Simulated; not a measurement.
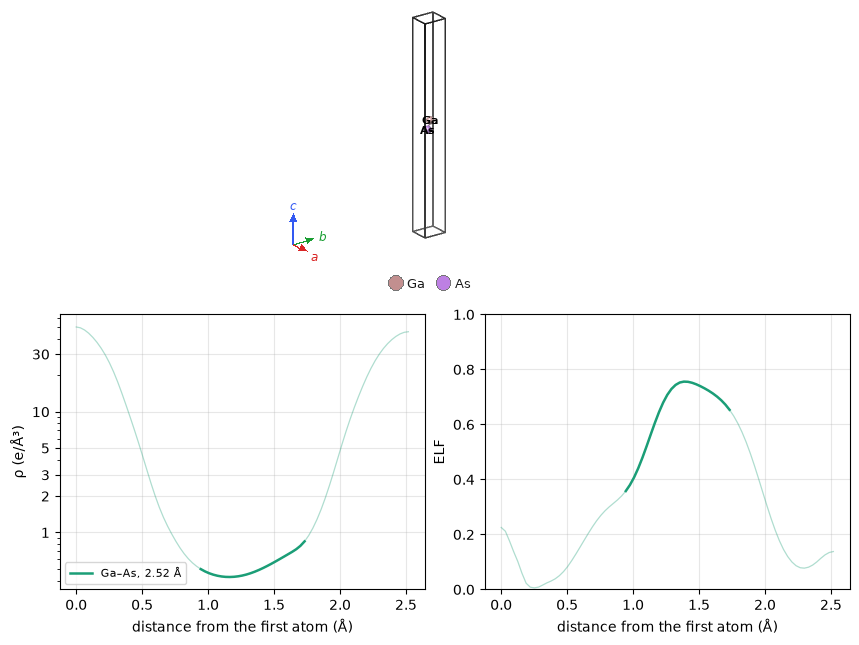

Figure 1: GaAs (slab). Valence pseudo-density and electron localisation function along straight lines between neighbouring atoms. Thin, pale parts lie inside the atomic spheres. The structure is drawn too.

A point of a scan over the structure, not its minimum; not relaxed (largest force 0.6 eV/Å); PAW files of the earlier set (soft_1).

The calculation used DFT PBE, scalar-relativistic, plane waves, PAW.

In a PAW calculation such maps are meaningful between the atoms, not at the nuclei.

Input file:

```
crystal:
  lattice:
    - [4.183, 0.0, 0.0]
    - [-2.0915, 3.622584264, 0.0]
    - [0.0, 0.0, 28.0]
  atoms:
    - { symbol: Ga, position: [0.3333333333, 0.6666666667, 0.51275] }
    - { symbol: As, position: [0.6666666667, 0.3333333333, 0.48725] }
  periodic: [true, true, false]
basis:
  ecutwfc: 420
kpoints:
  mp_grid: { grid: [9, 9, 1] }
hamiltonian:
  xc: pbe
  pseudopotentials: { kind: paw, paw: { folder: soft_1 } }
scf:
  occupations: { method: gaussian, width: 0.02 }
output:
  forces: true
  stress: true
  eigenvalues: true
  write_density: true
  write_potential: true
  elf: true
  volumetric_format: npy
```

Run with:

```sh
dft run input.yaml --threads 1 --pin off --max-ram 3072MiB --backend cpu --events-out ev --progress --plain --runs-dir out
```

**What can be read from the curves?**

Ga–As (2.52 Å): the density is about 0.44 e/Å³ at the midpoint; the ELF peaks at about 0.75 in the valence shell of As, 1.1 Å from its nucleus, and is about 0.70 at the midpoint.

Time and hardware: the PBE single point behind this (2 atoms in its input) needed 23 s (wall time) on one thread of Arm Neoverse N1, with a peak memory of 0.5 GiB. The host was shared, so the time is rough. The program was a development build.
